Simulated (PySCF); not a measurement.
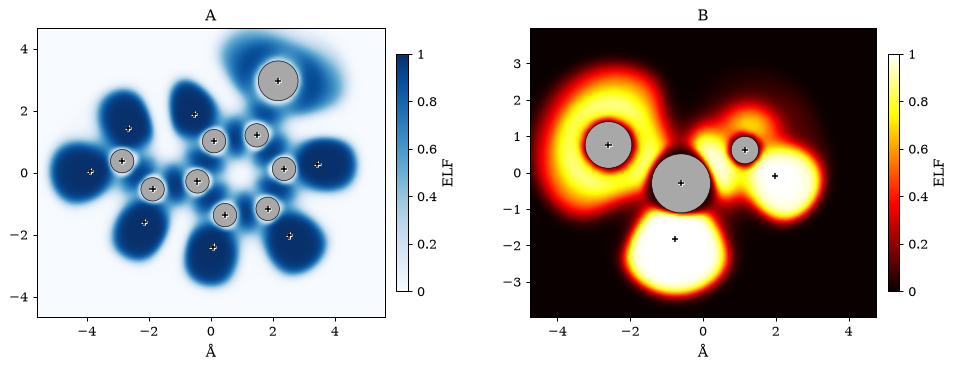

The electron localisation function of 2 systems, each on a plane through atoms (crosses mark nuclei in the plane; grey discs cover the cores).

All numbers below come from PBE0/def2-SVPD, SCF density, gas phase in PySCF 2.14.0.

System 1: C8H7Br (SMILES C=Cc1cccc(Br)c1), the molecular plane. Geometry: PBE0-D3(BJ)/def2-SVP.

```xyz
16

C     3.2887    0.1047   -0.5532
C     2.4677   -0.9266   -0.3252
C     1.0115   -0.8779   -0.1395
C     0.3104   -2.0706    0.0897
C    -1.0701   -2.0662    0.2701
C    -1.7866   -0.8734    0.2266
C    -1.0901    0.3146   -0.0016
Br   -2.0406    1.9464   -0.0665
C     0.2867    0.3241   -0.1829
H     2.9343    1.1365   -0.6268
H     4.3622   -0.0532   -0.6765
H     2.9008   -1.9314   -0.2654
H     0.8612   -3.0136    0.1257
H    -1.6000   -3.0049    0.4475
H    -2.8684   -0.8588    0.3667
H     0.7951    1.2729   -0.3585
```

System 2: CH4AlBr (SMILES [CH3][AlH][Br]), the plane of atoms Br3, Al2 and H7. Geometry: GFN2-xTB.

```
atom    x (Å)    y (Å)    z (Å)
   C  -0.9629  -0.1469  -0.0926
  Al   0.9549   0.3163   0.0490
  Br   2.5920  -1.1507   0.5616
   H  -1.5761   0.7257  -0.3414
   H  -1.3637  -0.5639   0.8404
   H  -1.1556  -0.9025  -0.8649
   H   1.5149   1.7270  -0.1792
```

**Which map belongs to which system?**

Panel A is system 1, C8H7Br: the plane holds C, Br and H. C–C (1.34 Å): the ELF peaks at about 0.95 between the atoms: a multiple bond. Panel B is system 2, CH4AlBr: the plane holds C, Al, Br and H. C–Al (1.98 Å): the ELF peaks at about 0.95 between the atoms, as expected for a shared but strongly polarised pair.

Timing: of two timed runs behind this (TDDFT PBE0/def2-SVPD; inputs of 7 to 16 atoms), the shorter needed 7 s of wall time and the longer 77 s, on one thread of Arm Neoverse V1 or Arm Neoverse V2. The hosts were shared with other jobs.
